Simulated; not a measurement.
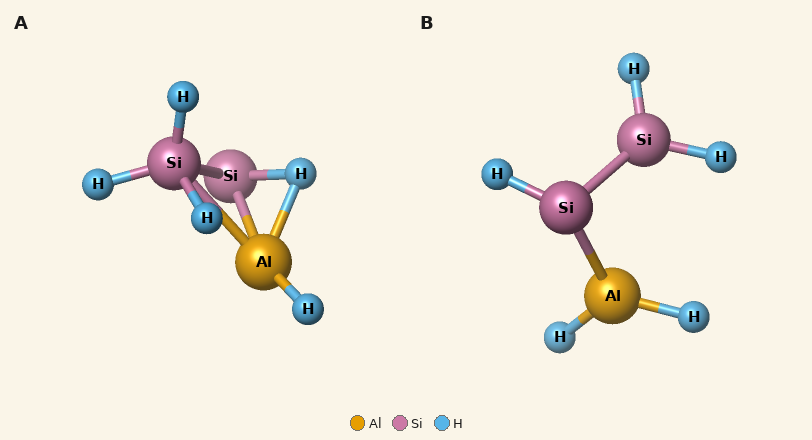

2 stationary structures of one formula. Geometries: PBE0-D4/def2-TZVP. Electronic energies: PBE-D4/def2-TZVPP, without zero-point energy. No frequency run is at hand to confirm each as a minimum. Each is one conformer, not always the lowest.

### Which is lowest in energy, and by how much?

A is lowest (C1); B lies 7.9 kcal/mol above it (C1).

Give E(B) − E(A) in kcal/mol at these levels too: PBE-D4/def2-TZVPP; PBE0-D4/def2-TZVP; r2SCAN-D4/def2-TZVPP; B3LYP-D4/def2-TZVPP; PBE0-D4/def2-TZVPP; ωB97M-V/def2-TZVPP; RHF-CCSD(T) (frozen core)/def2-TZVPP.

| level | E(B) − E(A) (kcal/mol) |
| --- | --- |
| PBE-D4/def2-TZVPP | +7.9 |
| PBE0-D4/def2-TZVP | +7.9 |
| r2SCAN-D4/def2-TZVPP | +7.3 |
| B3LYP-D4/def2-TZVPP | +3.7 |
| PBE0-D4/def2-TZVPP | +8.0 |
| ωB97M-V/def2-TZVPP | +8.1 |
| RHF-CCSD(T) (frozen core)/def2-TZVPP | +4.8 |

Time and hardware: 14 timed runs behind this (inputs of 8 atoms) took 2.4 to 39 s of wall time each (median 5.2 s), on 2 threads of Arm Neoverse V2. The hosts were shared with other jobs. The program was a development build.
